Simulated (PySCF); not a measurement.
C₄H₁₁NSi (SMILES [H]/N=C\C(C)(C)[SiH3])

Input

```
{"job": {"kind": "uv", "xc": "PBE0", "basis": "def2-SVPD", "nstates": 8, "ntriplets": 3}, "charge": 0, "multiplicity": 1}
C     -0.714343    -0.100536     1.322592
C     -0.027673     0.137949    -0.022450
C      0.402353     1.602476    -0.131141
Si     1.511474    -1.010550    -0.191495
C     -0.919494    -0.200243    -1.174105
N     -1.942067    -0.927751    -1.218880
H     -0.060867     0.202226     2.138126
H     -0.959687    -1.152119     1.465717
H     -1.634574     0.481697     1.391177
H      0.879121     1.800521    -1.089164
H     -0.462703     2.259800    -0.039000
H      1.105983     1.857700     0.659002
H      1.076257    -2.401828    -0.079632
H      2.430542    -0.671092     0.896153
H      2.146864    -0.769107    -1.485646
H     -0.615199     0.235683    -2.124137
H     -2.222985    -1.332796    -0.327028
```

Launched as:

```sh
OMP_NUM_THREADS=1 python probes_run.py task.json out
```

Geometry: GFN2-xTB.

Method: PySCF 2.14.0, PBE0/def2-SVPD, SCF density, gas phase.

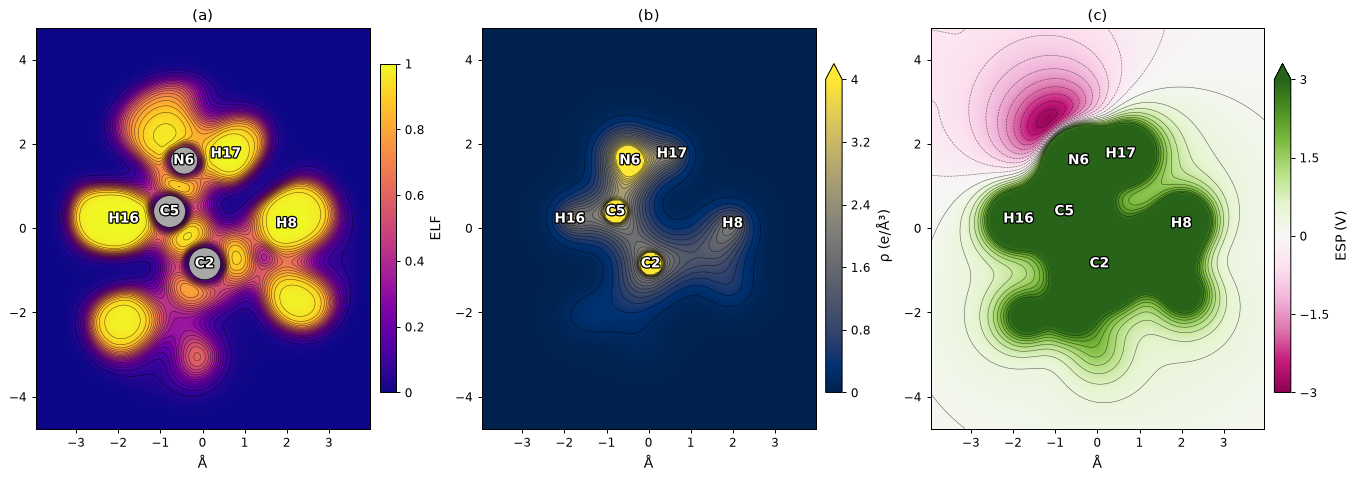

Figure 1. (a) ELF; (b) electron density; (c) electrostatic potential on the plane of atoms C2, C5 and N6. Grey discs cover the atomic cores in the ELF map.

**Interpret the plot.**

The section cuts through C, N and H sites.
C–N (1.26 Å): ρ at the midpoint is about 2.9 e/Å³; the ELF peaks at about 0.90 between the atoms: a short, multiple covalent bond.
C–C (1.50 Å): ρ is about 1.8 e/Å³ halfway; the ELF peaks at about 0.95 between the atoms: a covalent bond.
N–H (1.02 Å): ρ is about 2.8 e/Å³ halfway; the ELF climbs to about 1 towards the hydrogen, as it does in any bond to H; a covalent bond by its length.
C–H (1.09 Å): the density is about 2 e/Å³ at the midpoint; the ELF climbs to about 1 towards the hydrogen; an ordinary covalent bond to hydrogen.
The ELF also peaks beside N6, away from the bonds: lone-pair regions.
In this plane, outside the dense part of the molecule, the potential is most negative (−2.9 V) near N6.

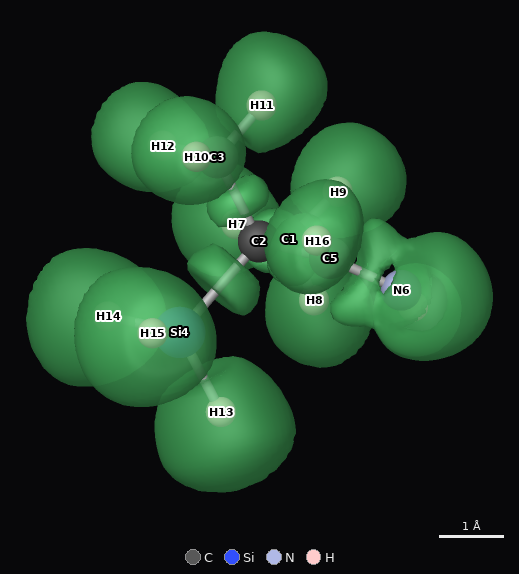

Figure 2. Isosurface of the electron localisation function at 0.75 (green), seen at a tilt. Core shells and regions of very low density are left out.

**Identify the bonds, lone pairs and shells in this picture.**

At this value the surface marks out three regions between bonded C–C atoms (shared pairs), one region between bonded C–Si atoms (shared pairs), ten regions around hydrogen nuclei and one joined region spread over several atoms (H, N), in which their bonds and any lone pairs are merged.

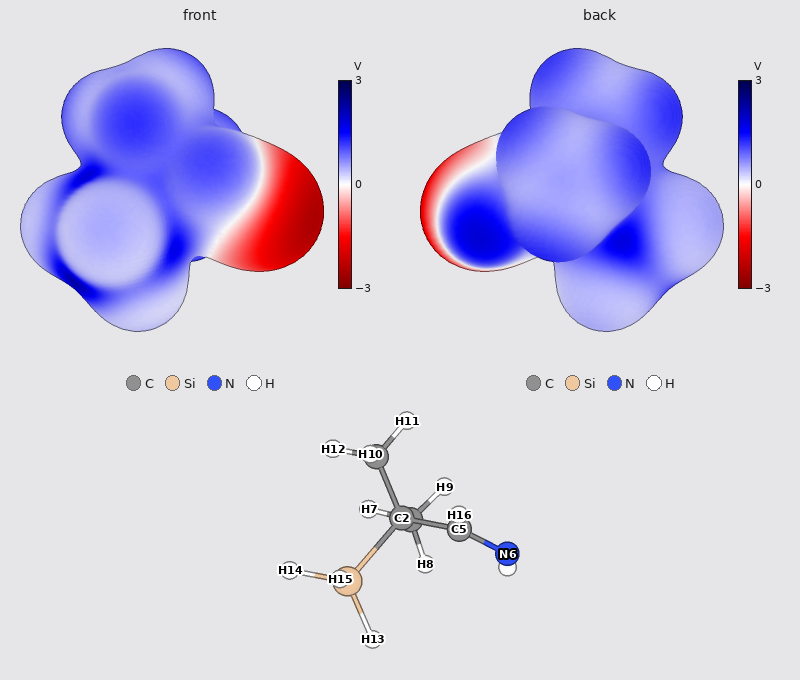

Figure 3. The molecular electrostatic potential painted on the density surface at 0.004 e/bohr³, seen from the front and from behind; the colour scale runs from red (negative) to blue (positive). The bare structure is drawn below in the same view.

**Which sites attract a positive test charge, and which a negative one?**

A positive charge is drawn to the negative regions and a negative charge to the positive ones. The most negative region (about −2.4 V) lies over N6, the most positive (about +1.8 V) over Si4 and H17. N6 is a likely acceptor of a hydrogen bond.

**How polar is the molecule by this calculation?**

Its dipole moment is 2.59 D.

Run time: the TDDFT PBE0/def2-SVPD run behind this (17 atoms in its input) took 56 s of wall time on one thread of Arm Neoverse V1, with a peak memory of 0.82 GiB. The host was shared with other jobs, which can slow a run.
